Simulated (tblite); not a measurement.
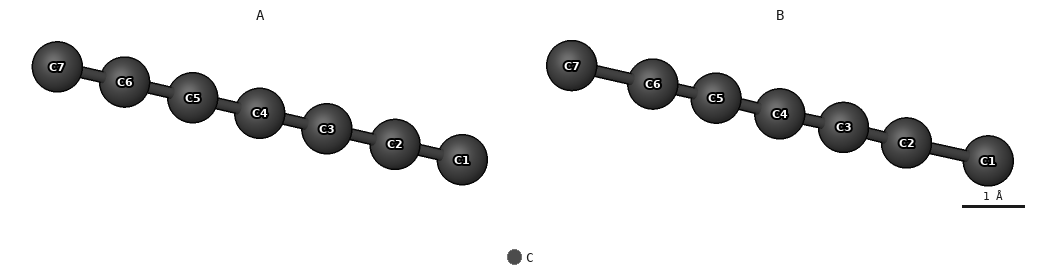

Two geometries of C7, drawn at one scale. One is the start of a relaxation, the other its converged end. Style: ball-and-stick. Shown from a free direction.

Level of theory: GFN2-xTB geometry optimisation, gas phase (tblite). 

Question: Which geometry has the lower energy?

Answer: Structure A is the relaxed one. C2 moves most after the best rigid fit: 0.16 Å. Among the contacts that change: C1–C2 1.549 → 1.274 Å, C6–C7 1.534 → 1.274 Å, C2–C3 1.192 → 1.291 Å, C5–C6 1.201 → 1.291 Å. Over 14 geometry steps the energy falls by 3.952 eV.

Timing: the GFN2-xTB geometry optimisation behind this (7 atoms in its input) needed 0.04 s on one thread of Arm Neoverse V2, with a peak memory of 0.23 GiB. The host was shared with other jobs.
